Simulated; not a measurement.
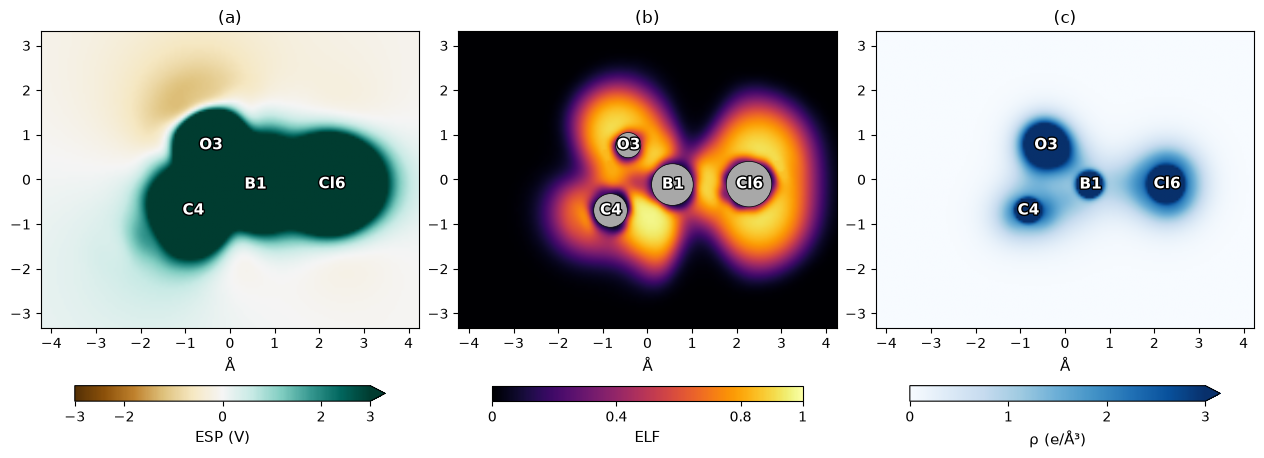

The picture shows: CH₂BClO···H₂. (a) electrostatic potential; (b) ELF; (c) electron density on the plane of atoms O3, B1 and C4. Grey discs cover the atomic cores in the ELF map.

The product side of a reaction path; geometry: PBE0-D4/def2-TZVP.

These are results of RKS PBE0-D4/def2-TZVPP, not measurements.

```xyz
8

B    -0.9096    0.2551    0.9363
H     2.1797   -0.7639   -0.3285
O    -0.3648   -0.8222    0.3879
C    -0.8047    0.2739   -0.5624
H     2.7797   -0.4610   -0.6550
Cl   -1.2940    0.8282    2.5068
H    -1.6203   -0.0415   -1.2062
H     0.0339    0.7314   -1.0790
```

Interpret the plot.

The plane passes through B, O, C and Cl nuclei. B–O (1.33 Å): ρ is about 2.3 e/Å³ halfway; the ELF peaks at about 0.85 between the atoms: a short, strongly polar bond. C–B (1.50 Å): ρ at the midpoint is about 1.4 e/Å³; the ELF peaks at about 0.90 between the atoms (a covalent bond). C–O (1.52 Å): the density is about 1.6 e/Å³ at the midpoint, with its minimum of 1.4 e/Å³ about 0.6 Å from C; the ELF peaks at about 0.75 between the atoms: a polar covalent bond. B–Cl (1.72 Å): the density is about 1.5 e/Å³ at the midpoint; the ELF peaks at about 0.90 between the atoms (a shared but strongly polarised pair). The ELF also peaks beside Cl6 and O3, away from the bonds: lone-pair regions. Outside the dense part of the complex the potential is most negative (−1.2 V) near O3.

Cost: the PBE0-D4/def2-TZVPP run behind this (8 atoms in its input) needed 2.1 s of wall time on 2 threads of Arm Neoverse V2. Command: `dft run in.yaml --threads 2 --pin off --events-out ev --progress --plain --max-ram 4352MiB`. The host was shared with other jobs. The program was a development build.
